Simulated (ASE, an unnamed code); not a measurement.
**Wurtzite SiC, size series (1024 atoms): support functions against a reference**

Aim: test how closely localised support functions follow the reference on wurtzite SiC, size series (1024 atoms), and at what cost. A setting counts as converged where the r.m.s. difference of forces stays under 1 % of the r.m.s. force.

Calculated with the unnamed code; Kohn-Sham DFT, PBE, PAW (set soft_2), plane waves.

## 1. Set-up

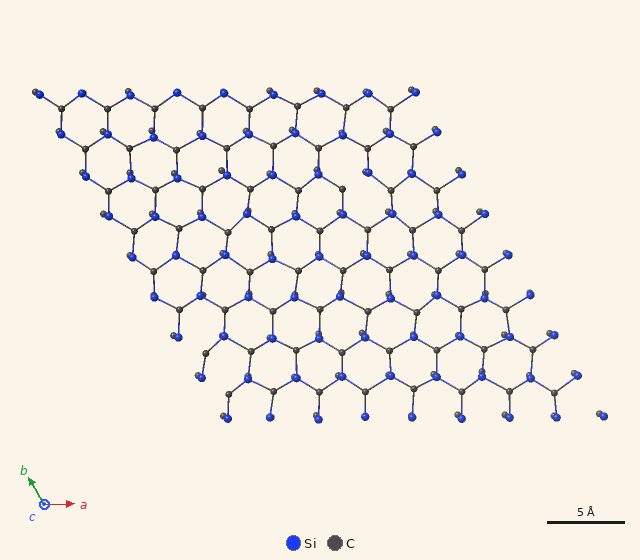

The starting structure, seen in part (silicon blue, carbon dark grey). Drawn is a slice 4 Å thick, seen along the normal of the ab plane.

The cell holds 1024 atoms: 512 Si and 512 C. Its edges and angles: a = 24.608 Å, b = 24.608 Å, c = 20.192 Å, α = 90.0°, β = 90.0°, γ = 120.0°. It derives from SiC (wurtzite), repeated 8×8×4. Wurtzite SiC (a = 3.076 Å, c = 5.048 Å), 8 x 8 x 4 conventional cells; every coordinate displaced by a Gaussian of 0.08 Å.

Before any run, some limits are plain. Sampling is at Γ alone, for a cell whose shortest periodic width is 20 Å.

## 2. Plane-wave single point

The first run fixes the reference, at a cutoff of 420 eV.

input.yaml reads:

```yaml
crystal:
  lattice:
    - [24.608, 0.0, 0.0]
    - [-12.304, 21.31115, 0.0]
    - [0.0, 0.0, 20.192]
  atoms:
    - { symbol: Si, position: [0.0045, 0.00157, 0.00102] }
    - { symbol: C, position: [0.03936, 0.08556, 0.03244] }
    - { symbol: Si, position: [0.04096, 0.0854, 0.12701] }
    - { symbol: C, position: [0.00251, 0.00342, 0.15378] }
    - { symbol: Si, position: [0.0005, 0.00216, 0.24617] }
    - { symbol: C, position: [0.04575, 0.08595, 0.28014] }
    - { symbol: Si, position: [0.0481, 0.09296, 0.37577] }
    - { symbol: C, position: [0.00084, 0.00178, 0.40713] }
    - { symbol: Si, position: [0.00671, 0.00168, 0.50515] }
    - { symbol: C, position: [0.04639, 0.07888, 0.53231] }
    - { symbol: Si, position: [0.04136, 0.08021, 0.62669] }
    - { symbol: C, position: [0.00046, 0.99902, 0.65908] }
    - { symbol: Si, position: [0.00122, 0.00576, 0.75316] }
    - { symbol: C, position: [0.03782, 0.08392, 0.77901] }
    - { symbol: Si, position: [0.03592, 0.08102, 0.87992] }
    - { symbol: C, position: [0.00283, 0.00531, 0.91066] }
    - { symbol: Si, position: [0.99775, 0.13072, 4.0e-05] }
    - { symbol: C, position: [0.02861, 0.20047, 0.03116] }
    - { symbol: Si, position: [0.03952, 0.20782, 0.13379] }
    - { symbol: C, position: [0.99801, 0.12577, 0.15358] }
    - { symbol: Si, position: [0.00537, 0.13163, 0.24691] }
    - { symbol: C, position: [0.0386, 0.19852, 0.28667] }
    - { symbol: Si, position: [0.03702, 0.2078, 0.36877] }
    - { symbol: C, position: [0.99594, 0.12701, 0.40979] }
    - { symbol: Si, position: [0.00055, 0.12663, 0.49461] }
    - { symbol: C, position: [0.04835, 0.20481, 0.5305] }
    - { symbol: Si, position: [0.03338, 0.20381, 0.62961] }
    - { symbol: C, position: [0.00134, 0.1308, 0.66106] }
    - { symbol: Si, position: [0.99141, 0.12106, 0.75058] }
    - { symbol: C, position: [0.0455, 0.21384, 0.78755] }
    - { symbol: Si, position: [0.04776, 0.21676, 0.88246] }
    - { symbol: C, position: [0.00587, 0.12725, 0.90825] }
    [... 986 atom lines left out ...]
    - { symbol: Si, position: [0.92011, 0.95494, 0.62072] }
    - { symbol: C, position: [0.8751, 0.87524, 0.65979] }
    - { symbol: Si, position: [0.87487, 0.87097, 0.75781] }
    - { symbol: C, position: [0.91677, 0.95992, 0.78012] }
    - { symbol: Si, position: [0.91242, 0.94939, 0.87499] }
    - { symbol: C, position: [0.879, 0.88404, 0.90248] }
kpoints:
  mp_grid: { grid: [1, 1, 1] }
hamiltonian:
  xc: pbe
scf:
  occupations: { method: fixed }
output:
  forces: true
  stress: true
  populations: true
  dos:
    method: { smearing: { sigma: 0.08 } }
    de: 0.1
    projected: { site_lists: { C: [C], Si: [Si] } }
  eigenvalues: true
```

The run is started by

```
$ dft run input.yaml --threads 32 --pin off --max-ram 143360MiB --backend cuda --events-out ev --progress --plain --runs-dir out
```

Numbers of over 12 decimals in the logs are rounded to 6 here.

The program printed:

```text
Engine: dft, aarch64-unknown-linux-gnu
Pseudopotentials: kind: paw
Pseudopotential: Si, paw, valence charge 4, recommended cutoff 420 eV (normal), Si.paw
Pseudopotential: C, paw, valence charge 4, recommended cutoff 420 eV (normal), C.paw
[... 5 lines on functional and potentials left out ...]
device memory: the entry about to start is reckoned to put 78.4 GiB on a device that reports 182.5 GiB free
GPU FFT provider: cuFFT
GPU libraries: cuBLAS 13.8.1, cuFFT 12.4.0, cuSOLVER 12.3.2
GPU matrix products: emulated (plane waves: as basis.precision tells), large ones in fixed point in workspaces of 1.00 GiB
Crystal: 1024 atoms, lattice volume = 10589.185 Å³
Basis set: ecut = 420 eV, 206785 PW (Γ), exchange–correlation on 360×360×270 points (8 copies of the dense FFT grid, shifted against one another)
Bands: 3072, of which v1, the nominal top of the filled ones, is band 2048 counted from 1 (2047 counted from 0)
Symmetry: 1 space group operations
Space group: P1 (ITA 1), of the structure as read, at distance tolerance 2.2e-4 Å
k-points: 1
[... 5 lines on functional and potentials left out ...]
Initial density: superposition of atomic densities (neutral atoms: chi_scale 0, normalization atom), corrected by the library's trained network
Initial wavefunctions: pseudopotential atomic-orbital guess
GPU buffer pool allocated for 4374000 grid points (all kernels)
GPU transforms: local potential and band sums: pruned to the plane-wave sphere, on 180×180×135
GPU projectors: on the FFT box's points about the atoms, with room for 7373824 of them (16 bands a pass); a geometry past the room, sums that fail their trial, or a want of GPU memory keeps the tables, and a block in half precision can take them where they are the faster
Functional: x = pbe(κ = 0.804, μ = 0.219515), c = pbe(β = 0.066725)
SCF iter   1: F=—  HF=-453974.241511 eV  |F-HF|=—  |Δ(HF+E_count)|=         —  Δρ=3.19e-3  dr2=3.12e0  ethr=1.77e-3  ⟨swp⟩=5.0  Hψ=11295  notcnv=0  defer=1020
preconditioner: auto → Resta (q_TF=auto, 2.329 Å⁻¹)  ε∞=4.9  [insulator: Δε(μ)=1.610 eV  Ē_g=11.736 eV  n_scr=2288 (ndim 8)  ℏωp=23.1 eV  f_vac=0.000  ε∞_Penn≈4.9]
SCF iter   2: F=—  HF=-453973.792257 eV  |F-HF|=—  |Δ(HF+E_count)|=   4.49e-1  Δρ=1.64e-3  dr2=3.91e-1  ethr=7.63e-5  ⟨swp⟩=3.0  Hψ=4642  notcnv=0  defer=1020
SCF iter   3: F=—  HF=-453973.755161 eV  |F-HF|=—  |Δ(HF+E_count)|=   3.71e-2  Δρ=5.62e-4  dr2=2.95e-2  ethr=9.54e-6  ⟨swp⟩=4.0  Hψ=4106  notcnv=0  defer=1022
SCF iter   4: F=—  HF=-453973.767911 eV  |F-HF|=—  |Δ(HF+E_count)|=   1.27e-2  Δρ=1.58e-4  dr2=2.83e-3  ethr=7.20e-7  ⟨swp⟩=2.0  Hψ=3592  notcnv=0  defer=1022
SCF iter   5: F=—  HF=-453973.767919 eV  |F-HF|=—  |Δ(HF+E_count)|=   7.94e-6  Δρ=3.89e-5  dr2=1.27e-4  ethr=6.90e-8  ⟨swp⟩=2.0  Hψ=4101  notcnv=0  defer=1022
SCF iter   6: F=—  HF=-453973.758211 eV  |F-HF|=—  |Δ(HF+E_count)|=   9.71e-3  Δρ=1.37e-5  dr2=2.81e-5  ethr=3.10e-9  ⟨swp⟩=2.0  Hψ=4629  notcnv=0  defer=1020
SCF iter   7: F=—  HF=-453973.757277 eV  |F-HF|=—  |Δ(HF+E_count)|=   9.34e-4  Δρ=6.50e-6  dr2=3.21e-6  ethr=6.87e-10  ⟨swp⟩=2.0  Hψ=4102  notcnv=0  defer=1020
SCF iter   8: F=—  HF=-453973.757278 eV  |F-HF|=—  |Δ(HF+E_count)|=   8.25e-7  Δρ=1.66e-6  dr2=2.56e-7  ethr=7.84e-11  ⟨swp⟩=2.0  Hψ=3611  notcnv=0  defer=1020
SCF iter   9: F=-453973.757278 eV  HF=-453973.757278 eV  |F-HF|=4.75e-8  |Δ(HF+E_count)|=   8.60e-8  Δρ=6.51e-7  dr2=6.56e-8  ethr=2.44e-12  ⟨swp⟩=15.0  Hψ=19263  notcnv=0
SCF 1 converged in 9 iterations: F = -453973.757278 eV  dr2 = 6.56e-8
  greatest PAW one-centre occupation: 0.701 electrons in one spin orbital (limit 2), on the C atom at site 237 (counted from 0), in its partial waves of l = 0
SCF converged after 9 iterations
Free energy (F): -453973.757278 eV
Harris-Foulkes:  -453973.757278 eV  (|F-HF|=4.75e-8)
Internal energy: -453973.757278 eV  (E = F + TS)
E sigma→0 (E₀):  -453973.757278 eV
Fermi energy:    10.232815 eV
--- Per-component energies (eV) ---
  E_band       = 14594.673508
  E_kinetic    = 69809.406045
  E_local      = -55528.645461  (includes V_loc(G=0)·N_el)
  E_nonlocal   = 26777.756234
  E_hartree    = 17189.423959
  E_xc         = -54109.625895
  E_vxc        = -56107.293980  (∫ρ·V_xc dr)
  E_paw        = -313410.177233  (= ΣΔE_a)
  E_vpaw       = -4735.403237  (= ΣTr[D̂ρ^β])
  E_aug_tail   = 0.007036  (compensation charges beyond the density's cutoff)
  E_ewald      = -144701.901962
  E_smearing   = -0.000000  (= −TS)
  E_closure    = -0.000000  (closes the sum)
  Σ components = -453973.757278   (vs F -453973.757278, Δ=0.00e0)
--- Forces (eV/Å), atoms counted from 1 ---
[... 1024 lines of forces left out ...]
  max |Σ_I F_I| component: 9.55e-5 eV/Å
--- Stress (GPa, compression-positive) ---
        8.867809      -0.441255      -0.088250
       -0.441255       9.820049       0.016792
       -0.088250       0.016792       9.053826
  P = ⅓ Tr σ = 9.2472 GPa (92.472 kbar)
--- Band table (eV) ---
[... left out ...]
--- Löwdin populations: 1024 sites ---
  site symbol       q [e]
[... 1024 lines, one an atom, left out ...]
  spilling = 0.010452 (of n_electrons = 4096.000000)
```

The job ended after 20 s (1 × NVIDIA GB200 with 32 threads of Arm Neoverse V2, shared host; peak memory 8.7 GiB).

The column dr2 measures how far the density is from self-consistency, as an energy; F and HF (Harris–Foulkes) agree once it is small.

That memory is the host's; the program planned up to 78.4 GiB on the GPU. Forces of this run were stored rounded, and per-atom blocks of the log weren't kept.

Numbers from this run:

- free energy: -453973.7573 eV
- free energy per atom: -443.3337 eV/atom
- SCF cycles: 9
- pressure: 9.247 GPa
- r.m.s. force component: 2.564 eV/Å
- longest force: 23.89 eV/Å
- Fermi energy: 10.23 eV
- gap (highest filled to lowest empty level): 1.349 eV
- spilling of the projection: 0.01045

The r.m.s. force component of 2.6 eV/Å sets the scale for the differences below.

## 3. Support functions medium

The cell is solved in localised support functions. The level medium gives here a grid of 108×108×90 points and a radius of 3.44 Å.

This step: Kohn-Sham DFT, PBE, PAW (set soft_2), localised support functions (medium) (unnamed code).

input.yaml, the sections that differ from step 2:

```yaml
scf:
  occupations: { method: fixed }
  eigensolver: { kind: { support_functions: { accuracy: medium } } }
  max_iter: 150
output:
  forces: true
  eigenvalues: true
# crystal, kpoints, hamiltonian: as in step 2
```

The program printed:

```text
Warning: scf.eigensolver.kind.support_functions: disabling space-group detection — the functions' gradient is summed over unrotated k-points, so no spatial operation reduces the k-mesh or symmetrises the density; time reversal is kept, so that k and −k are solved as one point where they differ and the mesh holds both, and exact exchange and, on two spinor components, a DFT+U term hold to it where the run has them: [...]
settings of this run that can trade accuracy for cost: scf.eigensolver.kind.support_functions [...]
[...]
GPU FFT provider: cuFFT
GPU libraries: cuBLAS 13.8.1, cuFFT 12.4.0, cuSOLVER 12.3.2
[...]
Crystal: 1024 atoms, lattice volume = 10589.185 Å³
Basis set: ecut = 420 eV, 206785 PW (Γ), exchange–correlation on 360×360×270 points (8 copies of the dense FFT grid, shifted against one another)
Bands: 2458, of which v1, the nominal top of the filled ones, is band 2048 counted from 1 (2047 counted from 0)
Symmetry: 1 space group operations
k-points: 1
[...]
GPU buffer pool allocated for 4374000 grid points (all kernels)
Eigensolver: Support functions (medium, 108×108×90 points, laid for a spacing of at most 0.228497 Å, radius 3.440981 Å, 2 species' potentials softened for the grid, 2 wholly corrected for its errors in the mean over positions, 2 with the egg-box correction, energy correction by stochastic trace)
[...]
SCF iter   1: F=—  HF=-454401.773467 eV  |F-HF|=—  |Δ(HF+E_count)|=         —  Δρ=1.44e-1  dr2=2.75e3  ethr=1.00e-1
[...]
SCF iter   9: F=—  HF=-453975.153943 eV  |F-HF|=—  |Δ(HF+E_count)|=   3.92e-2  Δρ=8.89e-6  dr2=1.08e-5  ethr=2.80e-9  κ⁻¹=7.9e-8(r=7)
SCF iter  10: F=-453975.182914 eV  HF=-453975.182914 eV  |F-HF|=1.65e-7  |Δ(HF+E_count)|=   2.90e-2  Δρ=3.35e-6  dr2=1.24e-6  ethr=2.64e-10
SCF 1 converged in 10 iterations: F = -453975.557512 eV  dr2 = 1.24e-6
[...]
SCF converged after 10 iterations
Stability not checked: this state was not tested for a lower state beside it, because the mixer in use, unlike msr1, does not test its closes by its own steps (another_mixer; see scf.mixing.algorithm and scf.lower_state_search)
Free energy (F): -453975.557512 eV
[...]
Internal energy: -453975.557512 eV  (E = F + TS)
E sigma→0 (E₀):  -453975.557512 eV
Fermi energy:    10.232862 eV
[...]
Σ components = -453975.557512   (vs F -453975.557512, Δ=0.00e0)
--- Forces (eV/Å), atoms counted from 1 ---
[... 1024 lines of forces left out ...]
  max |Σ_I F_I| component: 7.69e-2 eV/Å
--- Band table (eV) ---
[... left out ...]
```

The job ended after 11 s (1 × NVIDIA GB200 with 32 threads; peak memory 3 GiB).

That memory is the host's; the program planned up to 16.2 GiB on the GPU.

The program notes that the band table was not solved further than the SCF left it and it switched symmetry off.

Keys that differ from the reference: support_functions.accuracy = "medium" and scf.max_iter = 150.

Forces differ from the reference by 0.58 meV/Å r.m.s., 0.022 % of their size, well within a tolerance of 1 %; the energy by -1.8 meV/atom.

## 4. Truncated density matrix

Cutting the density matrix at a range is meant to remove the step that grows fastest with size; it needs a cell with a gap.

This step: Kohn-Sham DFT, PBE, PAW (set soft_2), localised support functions (medium), truncated density matrix (unnamed code).

input.yaml, the sections that differ from step 3:

```yaml
scf:
  occupations: { method: fixed }
  eigensolver:
    kind:
      support_functions: { accuracy: medium, density_matrix: { truncated: {} } }
  max_iter: 150
output:
  forces: true
# crystal, kpoints, hamiltonian: as in step 3
```

The program printed:

```text
[...]
GPU FFT provider: cuFFT
GPU libraries: cuBLAS 13.8.1, cuFFT 12.4.0, cuSOLVER 12.3.2
[...]
Crystal: 1024 atoms, lattice volume = 10589.185 Å³
Basis set: ecut = 420 eV, 206785 PW (Γ), exchange–correlation on 360×360×270 points (8 copies of the dense FFT grid, shifted against one another)
Bands: 2112, of which v1, the nominal top of the filled ones, is band 2048 counted from 1 (2047 counted from 0)
Symmetry: 1 space group operations
k-points: 1
[...]
GPU buffer pool allocated for 4374000 grid points (all kernels)
[...]
SCF iter   1: F=—  HF=-454403.567953 eV  |F-HF|=—  |Δ(HF+E_count)|=         —  Δρ=1.44e-1  dr2=2.75e3  ethr=1.00e-1
[...]
SCF iter  10: F=-453975.240163 eV  HF=-453975.240165 eV  |F-HF|=1.48e-6  |Δ(HF+E_count)|=   2.69e-2  Δρ=6.27e-6  dr2=4.35e-6  ethr=6.48e-10
WARN: states of the grid below an occupied one that the support functions miss were sought only among those that the levels near the highest filled one couple to: one that couples little to each, as a local one in a large cell, is not found (with such a state the run ended in a higher one, [...]
SCF 1 converged in 10 iterations: F = -453975.556620 eV  dr2 = 4.35e-6
[...]
SCF converged after 10 iterations
[...]
Free energy (F): -453975.556620 eV
[...]
Internal energy: -453975.556620 eV  (E = F + TS)
E sigma→0 (E₀):  -453975.556620 eV
Fermi energy:    10.232884 eV
[...]
--- Forces (eV/Å), atoms counted from 1 ---
[... 1024 lines of forces left out ...]
  max |Σ_I F_I| component: 5.28e-2 eV/Å
```

Wall time 9.6 s (1 × NVIDIA GB200 with 32 threads); peak memory 2.6 GiB.

That memory is the host's; the program planned up to 19.3 GiB on the GPU.

The program notes that the search for missed states was only partial.

Keys that differ from the reference: support_functions.accuracy = "medium", support_functions.density_matrix.truncated = {} and scf.max_iter = 150.

Forces differ from the reference by 0.59 meV/Å r.m.s., 0.023 % of their size, well within a tolerance of 1 %; the energy by -1.8 meV/atom.

## 5. Cost against change

Differences are against the plane-wave reference (Kohn-Sham DFT, PBE, PAW (set soft_2), plane waves), whose r.m.s. force component is 2.56 eV/Å. Energies are set beside the reference only for runs with its functional, potentials and electron count. Times are for 1 × NVIDIA GB200 with 32 threads of Arm Neoverse V2, shared host. The reference's time includes the DOS and the stress, which some other runs skip.

```csv
run,"Δ force, r.m.s. (meV/Å)",share of r.m.s. force (%),Δ energy (meV/atom),Δ gap (eV),cycles,time,host memory (GiB),planned on the GPU (GiB)
reference,-,-,-,-,9,20 s,8.7,78
support functions medium,0.576,0.0225,-1.76,-4.0e-4,10,11 s,3.0,16
truncated density matrix,0.59,0.023,-1.76,-,10,9.6 s,2.6,19
```

## 6. The reference in detail

The comparisons rest on this run, so its electronic structure is set out here.

Length of the force by element:

```csv
element,coordination,atoms,mean length of the force (eV/Å),spread,least,most
C,all,512,3.73,2.24,0.412,20.3
Si,all,512,3.91,2.28,0.337,23.9
```

Löwdin charges by element (they lack the spilled electrons, 0.042 e an atom on average):

```csv
element,coordination,atoms,mean charge (e),spread,least,most
C,all,512,-0.994,0.0363,-1.17,-0.909
Si,all,512,1.08,0.0414,0.920,1.18
```

(Continued in part 2 of 2.)

[Logs are printed without paths, hosts, clocks, repeated set-up lines and the standing remarks that a program may print on its own settings, such as how far it seeks lower states.]

[Hosts, paths, dates, database ids (printed as entryN), source tags and the programs' standing remarks are cut or masked in the printed files.]
